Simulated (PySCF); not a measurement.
# VCl₆ (-3): ligand-field states

Wanted: ligand-field states for VCl₆ (-3).

Programs: PySCF 2.14.0, with routines of our own; each step states its level. All values are computed. Atoms count from 0.

## Step 1: The starting structure

7 atoms, charge -3, states of the metal's open shell are computed; geometry from: model geometry, bond lengths from ionic radii.

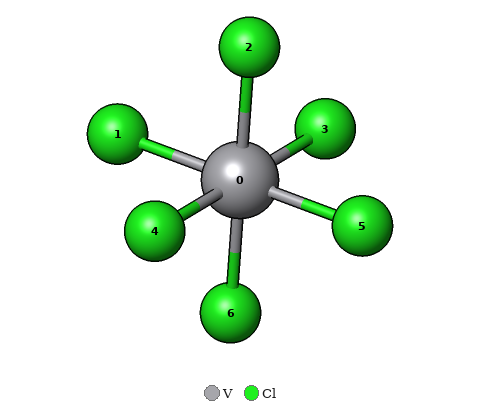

The starting geometry (vanadium grey, chlorine green); sticks join atoms by distance alone.

## Step 2: Ligand-field states: state-averaged CASSCF in water

Job settings and geometry (Å):

```
{"job": {"kind": "lf", "basis": {"metal": "x2c-TZVPall", "ligand": "x2c-SVPall"}, "nevpt": true, "solvent": "water"}, "charge": -3, "metal": "V", "open_shell": "d2"}
V      0.000000     0.000000     0.000000
Cl     1.661701    -0.959383     1.356773
Cl     0.000000     1.918767     1.356773
Cl    -1.661701    -0.959383     1.356773
Cl     1.661701     0.959383    -1.356773
Cl    -1.661701     0.959383    -1.356773
Cl    -0.000000    -1.918767    -1.356773
```

Level: state-averaged CASSCF of the metal d shell, SC-NEVPT2 on the averaged canonical orbitals, state-interaction spin-orbit coupling.

On the command line:

```bash
OMP_NUM_THREADS=1 python lf_run.py task.json out
```

The driver reads the jobs from task.json and runs them one after another.

Standard output:

```text
basis functions 156, electrons 128, active (2e, 5o)
stage 1: DIIS on the effective Fock matrix, level shift 0.30
cycle   1  E = -3712.1326704638  dE = -3.712e+03  max|g| = 1.127e+00
cycle   2  E = -3709.5721505613  dE =  2.561e+00  max|g| = 2.332e+00
cycle   3  E = -3711.1036427583  dE = -1.531e+00  max|g| = 1.873e+00
cycle   4  E = -3713.1830370250  dE = -2.079e+00  max|g| = 1.971e-01
cycle   5  E = -3713.2967206798  dE = -1.137e-01  max|g| = 5.791e-02
cycle   6  E = -3713.3139364583  dE = -1.722e-02  max|g| = 2.936e-02
cycle   7  E = -3713.3190557821  dE = -5.119e-03  max|g| = 1.686e-02
cycle   8  E = -3713.3197103500  dE = -6.546e-04  max|g| = 4.779e-03
cycle   9  E = -3713.3197729588  dE = -6.261e-05  max|g| = 4.409e-03
cycle  10  E = -3713.3198012041  dE = -2.825e-05  max|g| = 1.705e-03
[... 6 cycles left out ...]
cycle  17  E = -3713.3198046903  dE = -6.266e-08  max|g| = 6.213e-04
cycle  18  E = -3713.3198047587  dE = -6.845e-08  max|g| = 5.799e-04
cycle  19  E = -3713.3198048457  dE = -8.695e-08  max|g| = 4.988e-04
cycle  20  E = -3713.3198048738  dE = -2.808e-08  max|g| = 4.785e-04
cycle  21  E = -3713.3198048606  dE =  1.314e-08  max|g| = 4.549e-04
cycle  22  E = -3713.3198048263  dE =  3.429e-08  max|g| = 5.382e-04
cycle  23  E = -3713.3198046994  dE =  1.269e-07  max|g| = 5.927e-04
cycle  24  E = -3713.3198042409  dE =  4.586e-07  max|g| = 1.133e-03
cycle  25  E = -3713.3198028449  dE =  1.396e-06  max|g| = 2.067e-03
cycle  26  E = -3713.3197985428  dE =  4.302e-06  max|g| = 3.652e-03
stage 2: quasi-Newton rotations from the point of smallest gradient
cycle  28  E = -3713.3198050014  dE = -1.408e-07  max|g| = 3.368e-04
cycle  29  E = -3713.3198050858  dE = -8.439e-08  max|g| = 3.142e-05
cycle  30  E = -3713.3198050876  dE = -1.774e-09  max|g| = 1.023e-05
cycle  31  E = -3713.3198050878  dE = -1.914e-10  max|g| = 1.985e-06
converged average energy = -3713.3198050878

 mult deg   label        CASSCF/cm-1   NEVPT2/cm-1
   3   3   3T1g                3.9           3.9
   1   3   1T2g            13418.6       11431.9
   1   1   1D              13850.0       11709.4
   1   1   1D              13859.3       11719.2
   3   3   3T2g            11358.7       13622.2
   3   1   3P              23826.1       22881.7
   3   1   3P              23828.4       22883.8
   3   1   3P              23840.2       22887.2
   1   1   1A1g            27060.1       24482.2
   1   3   1T2g            26347.3       26258.5
   3   1   3A2g            24229.7       28578.5
   1   1   1G              29230.1       29128.5
   1   1   1G              29231.3       29129.8
   1   1   1G              29244.8       29138.3
   1   2   1Eg             38621.3       40702.0
   1   1   1A1g            58720.5       54596.7

spin-orbit levels / cm-1
      0.00  x1  3T1g 1.00
      3.94  x1  3T1g 1.00
      5.15  x1  3T1g 1.00
      5.81  x1  3T1g 1.00
      8.48  x1  3T1g 1.00
    263.83  x1  3T1g 1.00
    264.50  x1  3T1g 1.00
    267.00  x1  3T1g 1.00
    393.74  x1  3T1g 1.00
  11540.14  x1  1T2g 0.99
  11545.91  x1  1T2g 0.99
  11547.64  x1  1T2g 0.99
  11843.44  x1  1D 1.00
  11853.29  x1  1D 1.00
  13660.68  x1  3T2g 1.00
  13728.36  x1  3T2g 0.99
  13728.67  x1  3T2g 0.99
  13728.96  x1  3T2g 0.99
  13806.73  x1  3T2g 1.00
  13807.14  x1  3T2g 1.00
  13807.32  x1  3T2g 1.00
  13810.07  x1  3T2g 1.00
  13810.19  x1  3T2g 1.00
  22845.33  x1  3P 0.34 3P 0.33 3P 0.32
  22938.62  x1  3P 0.51 3P 0.49
  22940.20  x1  3P 0.52 3P 0.48
  22941.32  x1  3P 0.51 3P 0.49
  23096.85  x1  3P 0.54 3P 0.46
  23098.63  x1  3P 0.52 3P 0.48
  23099.72  x1  3P 0.51 3P 0.49
```

It took 18 s on 1 thread of Arm Neoverse V1, shared host; peak memory 0.41 GiB.

In short:

```tsv
quantity	value
spin-orbit constant ζ	174 cm⁻¹
```

Powder susceptibility:

```tsv
T (K)	χT (cm³ K/mol)	μ(eff)
2	0.053	0.65
5	0.096	0.88
10	0.123	0.99
20	0.162	1.14
30	0.198	1.26
50	0.270	1.47
75	0.360	1.70
100	0.448	1.89
150	0.606	2.20
200	0.736	2.43
250	0.838	2.59
300	0.917	2.71
```

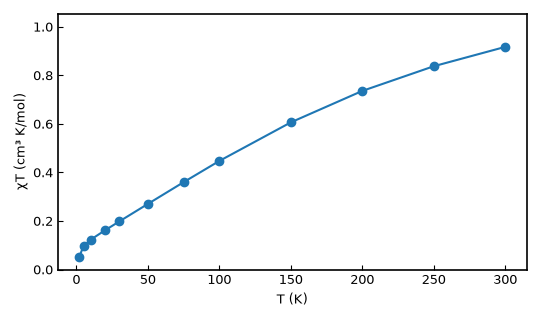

χT against temperature.

## Step 3: Ligand-field states: state-averaged CASSCF (polar angle and twist at [50, 60]°) in water

Job settings and geometry (Å):

```
{"job": {"kind": "lf", "basis": {"metal": "x2c-TZVPall", "ligand": "x2c-SVPall"}, "nevpt": true, "solvent": "water", "reuse": true}, "charge": -3, "metal": "V", "open_shell": "d2"}
V      0.000000     0.000000     0.000000
Cl     1.559023    -0.900102     1.510551
Cl     0.000000     1.800204     1.510551
Cl    -1.559023    -0.900102     1.510551
Cl     1.559023     0.900102    -1.510551
Cl    -1.559023     0.900102    -1.510551
Cl    -0.000000    -1.800204    -1.510551
```

With the program's defaults for keys left out, this is: state-averaged CASSCF of the metal d shell, SC-NEVPT2 on the averaged canonical orbitals, state-interaction spin-orbit coupling.

Standard output:

```text
basis functions 156, electrons 128, active (2e, 5o)
start from the orbitals of the previous structure
stage 1: DIIS on the effective Fock matrix, level shift 0.30
cycle   1  E = -3712.2876383533  dE = -3.712e+03  max|g| = 1.597e+00
cycle   2  E = -3713.2011220087  dE = -9.135e-01  max|g| = 3.142e-01
cycle   3  E = -3713.2804572551  dE = -7.934e-02  max|g| = 8.408e-02
cycle   4  E = -3713.2818504117  dE = -1.393e-03  max|g| = 9.639e-02
cycle   5  E = -3713.2865555396  dE = -4.705e-03  max|g| = 9.804e-02
cycle   6  E = -3713.2954293075  dE = -8.874e-03  max|g| = 5.984e-02
cycle   7  E = -3713.2950466208  dE =  3.827e-04  max|g| = 4.909e-02
cycle   8  E = -3713.2927612197  dE =  2.285e-03  max|g| = 6.825e-02
cycle   9  E = -3713.2869623932  dE =  5.799e-03  max|g| = 1.019e-01
cycle  10  E = -3713.2687131770  dE =  1.825e-02  max|g| = 1.787e-01
cycle  11  E = -3713.2053622944  dE =  6.335e-02  max|g| = 3.505e-01
cycle  12  E = -3713.0079569267  dE =  1.974e-01  max|g| = 7.134e-01
cycle  13  E = -3712.6187635251  dE =  3.892e-01  max|g| = 1.165e+00
cycle  14  E = -3712.0443767910  dE =  5.744e-01  max|g| = 1.451e+00
cycle  15  E = -3711.4110613579  dE =  6.333e-01  max|g| = 1.442e+00
stage 2: quasi-Newton rotations from the point of smallest gradient
cycle  17  E = -3713.2993259455  dE = -4.279e-03  max|g| = 2.019e-02
cycle  18  E = -3713.2999792997  dE = -6.534e-04  max|g| = 1.051e-02
cycle  19  E = -3713.3000716651  dE = -9.237e-05  max|g| = 2.368e-03
cycle  20  E = -3713.3000760797  dE = -4.415e-06  max|g| = 3.106e-04
cycle  21  E = -3713.3000763579  dE = -2.782e-07  max|g| = 1.066e-04
cycle  22  E = -3713.3000763759  dE = -1.801e-08  max|g| = 1.647e-05
cycle  23  E = -3713.3000763766  dE = -6.939e-10  max|g| = 5.765e-06
converged average energy = -3713.3000763766

 mult deg   label        CASSCF/cm-1   NEVPT2/cm-1
   3   2   3Eg                 0.6           0.6
   3   1   3A2g              507.6         480.6
   1   1   1A1g            13407.6       11454.8
   1   2   1Eg             13595.0       11587.7
   1   2   1Eg             13982.0       11832.4
   3   1   3A1g            11341.7       13678.0
   3   2   3Eg             11685.0       13980.5
   3   1   3A2g            22146.5       22850.2
   3   2   3Eg             24511.6       23566.3
   1   1   1A1g            27327.3       25139.2
   1   1   1A1g            26708.7       26227.0
   1   2   1Eg             26249.5       26257.2
   3   1   3A2g            25444.6       28384.1
   1   1   1A2g            29209.3       29172.0
   1   2   1Eg             29628.7       29542.6
   1   2   1Eg             39005.1       41151.9
   1   1   1A1g            58952.1       54900.6

spin-orbit levels / cm-1
      0.00  x1  3Eg 1.00
      0.02  x1  3Eg 1.00
    111.98  x1  3Eg 0.94 3A2g 0.05
    113.10  x1  3Eg 0.94 3A2g 0.06
    214.91  x1  3Eg 0.85 3A2g 0.15
    286.80  x1  3Eg 1.00
    652.06  x1  3A2g 0.94 3Eg 0.05
    652.11  x1  3A2g 0.94 3Eg 0.06
    694.90  x1  3A2g 0.85 3Eg 0.15
  11581.72  x1  1A1g 0.99
  11711.33  x1  1Eg 0.99
  11714.37  x1  1Eg 0.99
  11975.65  x1  1Eg 1.00
  11980.29  x1  1Eg 1.00
  13811.79  x1  3A1g 0.95 3Eg 0.05
  13832.12  x1  3A1g 0.98
  13832.14  x1  3A1g 0.98
  14080.61  x1  3Eg 0.95 3A1g 0.05
  14082.73  x1  3Eg 0.99
  14140.53  x1  3Eg 0.98
  14140.83  x1  3Eg 0.98
  14190.10  x2  3Eg 1.00
  22977.88  x1  3A2g 0.98
  22994.93  x1  3A2g 0.99
  22994.99  x1  3A2g 0.99
  23631.77  x1  3Eg 0.97
  23632.26  x1  3Eg 1.00
  23714.72  x1  3Eg 0.99
  23720.53  x1  3Eg 0.99
  23794.61  x1  3Eg 1.00
```

Wall time 13 s (1 thread of Arm Neoverse V1, shared host); peak memory 0.44 GiB.

Key values:

```tsv
quantity	value
spin-orbit constant ζ	174 cm⁻¹
```

Powder susceptibility:

```tsv
T (K)	χT (cm³ K/mol)	μ(eff)
2	0.049	0.63
20	0.137	1.05
100	0.483	1.97
300	0.921	2.71
```

## Step 4: Ligand-field states: state-averaged CASSCF (polar angle and twist at [59, 60]°) in water

Job settings and geometry (Å):

```
{"job": {"kind": "lf", "basis": {"metal": "x2c-TZVPall", "ligand": "x2c-SVPall"}, "nevpt": true, "solvent": "water", "reuse": true}, "charge": -3, "metal": "V", "open_shell": "d2"}
V      0.000000     0.000000     0.000000
Cl     1.744472    -1.007172     1.210339
Cl     0.000000     2.014343     1.210339
Cl    -1.744472    -1.007172     1.210339
Cl     1.744472     1.007172    -1.210339
Cl    -1.744472     1.007172    -1.210339
Cl    -0.000000    -2.014343    -1.210339
```

Level: state-averaged CASSCF of the metal d shell, SC-NEVPT2 on the averaged canonical orbitals, state-interaction spin-orbit coupling.

Standard output:

```text
basis functions 156, electrons 128, active (2e, 5o)
start from the orbitals of the previous structure
stage 1: DIIS on the effective Fock matrix, level shift 0.30
cycle   1  E = -3710.3953736357  dE = -3.710e+03  max|g| = 2.092e+00
cycle   2  E = -3713.0005779705  dE = -2.605e+00  max|g| = 5.288e-01
cycle   3  E = -3713.2214444416  dE = -2.209e-01  max|g| = 2.196e-01
cycle   4  E = -3713.2526843068  dE = -3.124e-02  max|g| = 1.808e-01
cycle   5  E = -3713.2677292880  dE = -1.504e-02  max|g| = 1.949e-01
cycle   6  E = -3713.2955741461  dE = -2.784e-02  max|g| = 9.967e-02
cycle   7  E = -3713.2961931884  dE = -6.190e-04  max|g| = 9.604e-02
cycle   8  E = -3713.2958765510  dE =  3.166e-04  max|g| = 1.061e-01
cycle   9  E = -3713.2954227470  dE =  4.538e-04  max|g| = 1.105e-01
cycle  10  E = -3713.2971142479  dE = -1.692e-03  max|g| = 1.015e-01
cycle  11  E = -3713.2998016300  dE = -2.687e-03  max|g| = 8.647e-02
cycle  12  E = -3713.2980747271  dE =  1.727e-03  max|g| = 8.714e-02
cycle  13  E = -3713.2926779224  dE =  5.397e-03  max|g| = 1.057e-01
cycle  14  E = -3713.2775613683  dE =  1.512e-02  max|g| = 1.367e-01
cycle  15  E = -3713.2331325715  dE =  4.443e-02  max|g| = 2.670e-01
stage 2: quasi-Newton rotations from the point of smallest gradient
cycle  17  E = -3713.3045018676  dE = -4.700e-03  max|g| = 2.589e-02
cycle  18  E = -3713.3053971908  dE = -8.953e-04  max|g| = 1.141e-02
cycle  19  E = -3713.3054839778  dE = -8.679e-05  max|g| = 2.624e-03
cycle  20  E = -3713.3054893462  dE = -5.368e-06  max|g| = 3.417e-04
cycle  21  E = -3713.3054896590  dE = -3.127e-07  max|g| = 1.266e-04
cycle  22  E = -3713.3054896811  dE = -2.214e-08  max|g| = 2.794e-05
cycle  23  E = -3713.3054896820  dE = -8.886e-10  max|g| = 4.821e-06
converged average energy = -3713.3054896820

 mult deg   label        CASSCF/cm-1   NEVPT2/cm-1
   3   1   3A2g                0.0           0.0
   3   2   3Eg               533.5         469.6
   1   2   1Eg             13678.2       11680.1
   1   1   1A1g            13821.9       11738.4
   1   2   1Eg             14170.7       11989.7
   3   2   3Eg             11642.5       13907.7
   3   1   3A1g            11957.2       14209.7
   3   2   3Eg             23767.9       22862.9
   1   1   1A1g            27515.1       25165.2
   3   1   3A2g            23372.1       25457.1
   1   1   1A1g            26385.8       26069.3
   1   2   1Eg             26713.0       26619.2
   3   1   3A2g            26392.6       27677.3
   1   2   1Eg             29550.2       29450.5
   1   1   1A2g            29800.1       29693.9
   1   2   1Eg             39183.3       41269.7
   1   1   1A1g            59129.1       55024.1

spin-orbit levels / cm-1
      0.00  x1  3A2g 0.92 3Eg 0.08
     18.92  x1  3A2g 0.93 3Eg 0.07
     19.10  x1  3A2g 0.93 3Eg 0.07
    412.55  x2  3Eg 1.00
    562.38  x1  3Eg 0.93 3A2g 0.07
    564.83  x1  3Eg 0.93 3A2g 0.07
    640.30  x1  3Eg 1.00
    697.48  x1  3Eg 0.92 3A2g 0.08
  11719.21  x1  1Eg 0.99
  11721.25  x1  1Eg 0.99
  11778.18  x1  1A1g 0.99
  12049.16  x1  1Eg 1.00
  12050.34  x1  1Eg 1.00
  13918.69  x1  3Eg 0.95 3A1g 0.05
  13954.08  x1  3Eg 0.99
  13971.19  x1  3Eg 0.97
  13972.98  x1  3Eg 0.97
  14004.26  x1  3Eg 1.00
  14004.27  x1  3Eg 1.00
  14287.68  x1  3A1g 0.97
  14287.73  x1  3A1g 0.97
  14289.06  x1  3A1g 0.95 3Eg 0.05
  22833.64  x1  3Eg 1.00
  22845.59  x1  3Eg 1.00
  22923.67  x1  3Eg 1.00
  22925.36  x1  3Eg 1.00
  23003.33  x1  3Eg 1.00
  23003.41  x1  3Eg 1.00
  25220.93  x1  1A1g 0.98
  25504.66  x1  3A2g 0.98
```

Run time: 12 s. Hardware: 1 thread of Arm Neoverse V1, shared host; peak memory 0.43 GiB.

From this job:

```tsv
quantity	value
spin-orbit constant ζ	174 cm⁻¹
```

Powder susceptibility:

```tsv
T (K)	χT (cm³ K/mol)	μ(eff)
2	0.068	0.74
20	0.476	1.95
100	0.666	2.31
300	0.928	2.73
```

## Step 5: Ligand-field states: state-averaged CASSCF (polar angle and twist at [54.7356, 45]°) in water

Job settings and geometry (Å):

```
{"job": {"kind": "lf", "basis": {"metal": "x2c-TZVPall", "ligand": "x2c-SVPall"}, "nevpt": true, "solvent": "water", "reuse": true}, "charge": -3, "metal": "V", "open_shell": "d2"}
V      0.000000     0.000000     0.000000
Cl     1.772709    -0.734280     1.356773
Cl    -0.250449     1.902351     1.356773
Cl    -1.522260    -1.168071     1.356773
Cl     1.772709     0.734280    -1.356773
Cl    -1.522260     1.168071    -1.356773
Cl    -0.250449    -1.902351    -1.356773
```

Level: state-averaged CASSCF of the metal d shell, SC-NEVPT2 on the averaged canonical orbitals, state-interaction spin-orbit coupling.

Standard output:

```text
basis functions 156, electrons 128, active (2e, 5o)
start from the orbitals of the previous structure
stage 1: DIIS on the effective Fock matrix, level shift 0.30
cycle   1  E = -3710.9784040450  dE = -3.711e+03  max|g| = 1.430e+00
cycle   2  E = -3713.0684614543  dE = -2.090e+00  max|g| = 4.060e-01
cycle   3  E = -3713.2623217722  dE = -1.939e-01  max|g| = 9.981e-02
cycle   4  E = -3713.2788315382  dE = -1.651e-02  max|g| = 8.642e-02
cycle   5  E = -3713.2841872596  dE = -5.356e-03  max|g| = 7.631e-02
cycle   6  E = -3713.2973745590  dE = -1.319e-02  max|g| = 5.095e-02
cycle   7  E = -3713.2992146321  dE = -1.840e-03  max|g| = 6.300e-02
cycle   8  E = -3713.3016155974  dE = -2.401e-03  max|g| = 5.465e-02
cycle   9  E = -3713.3011652679  dE =  4.503e-04  max|g| = 6.214e-02
cycle  10  E = -3713.2988917651  dE =  2.274e-03  max|g| = 7.354e-02
cycle  11  E = -3713.2922950510  dE =  6.597e-03  max|g| = 1.068e-01
cycle  12  E = -3713.2756043047  dE =  1.669e-02  max|g| = 1.710e-01
cycle  13  E = -3713.2266069725  dE =  4.900e-02  max|g| = 3.010e-01
cycle  14  E = -3713.0433219380  dE =  1.833e-01  max|g| = 5.192e-01
cycle  15  E = -3712.7023565754  dE =  3.410e-01  max|g| = 8.453e-01
stage 2: quasi-Newton rotations from the point of smallest gradient
cycle  17  E = -3713.3067782389  dE = -9.404e-03  max|g| = 1.838e-02
cycle  18  E = -3713.3078941430  dE = -1.116e-03  max|g| = 1.354e-02
cycle  19  E = -3713.3080829563  dE = -1.888e-04  max|g| = 1.956e-03
cycle  20  E = -3713.3080937013  dE = -1.075e-05  max|g| = 3.446e-04
cycle  21  E = -3713.3080945986  dE = -8.973e-07  max|g| = 1.112e-04
cycle  22  E = -3713.3080946618  dE = -6.325e-08  max|g| = 3.941e-05
cycle  23  E = -3713.3080946665  dE = -4.650e-09  max|g| = 1.363e-05
cycle  24  E = -3713.3080946668  dE = -3.520e-10  max|g| = 2.277e-06
converged average energy = -3713.3080946668

 mult deg   label        CASSCF/cm-1   NEVPT2/cm-1
   3   2   3E                  1.3           1.3
   3   1   3A2               636.7         713.5
   1   1   1A1             13302.3       11289.2
   1   2   1E              13614.1       11616.0
   1   2   1E              14156.4       12111.5
   3   2   3E              11082.2       13300.2
   3   1   3A1             11228.1       13480.5
   3   2   3E              23659.7       22658.9
   3   1   3A2             23017.7       24476.8
   1   1   1A1             27052.7       24704.3
   3   1   3A2             23956.6       25792.9
   1   2   1E              26021.6       25867.3
   1   1   1A1             26299.6       26058.2
   1   2   1E              28923.5       28773.1
   1   1   1A2             29083.6       28955.5
   1   2   1E              37912.4       39899.9
   1   1   1A1             58152.0       53859.2

spin-orbit levels / cm-1
      0.00  x2  3E 1.00
    109.60  x1  3E 0.97
    112.14  x1  3E 0.97
    217.28  x1  3E 0.93 3A2 0.07
    268.10  x1  3E 1.00
    867.44  x1  3A2 0.97
    867.52  x1  3A2 0.97
    897.03  x1  3A2 0.93 3E 0.07
  11401.00  x1  1A1 0.99
  11729.22  x1  1E 0.99
  11731.55  x1  1E 0.99
  12239.61  x1  1E 0.99
  12240.39  x1  1E 0.99
  13368.40  x1  3E 0.94 3A1 0.06
  13406.66  x1  3E 0.99
  13445.67  x2  3E 0.95 3A1 0.03
  13491.18  x1  3E 1.00
  13491.22  x1  3E 1.00
  13635.29  x1  3A1 0.94 3E 0.06
  13637.60  x1  3A1 0.96 3E 0.04
  13637.63  x1  3A1 0.96 3E 0.04
  22700.92  x1  3E 0.99
  22715.67  x1  3E 1.00
  22793.51  x1  3E 1.00
  22794.20  x1  3E 1.00
  22876.93  x1  3E 1.00
  22877.00  x1  3E 1.00
  24596.27  x1  3A2 0.98
  24615.50  x1  3A2 1.00
  24615.51  x1  3A2 1.00
```

Run time: 13 s. Hardware: 1 thread of Arm Neoverse V1, shared host; peak memory 0.43 GiB.

From this job:

```tsv
quantity	value
spin-orbit constant ζ	174 cm⁻¹
```

Powder susceptibility:

```tsv
T (K)	χT (cm³ K/mol)	μ(eff)
2	0.064	0.72
20	0.158	1.12
100	0.517	2.03
300	0.927	2.72
```

(Part 1 of 2 ends here.)
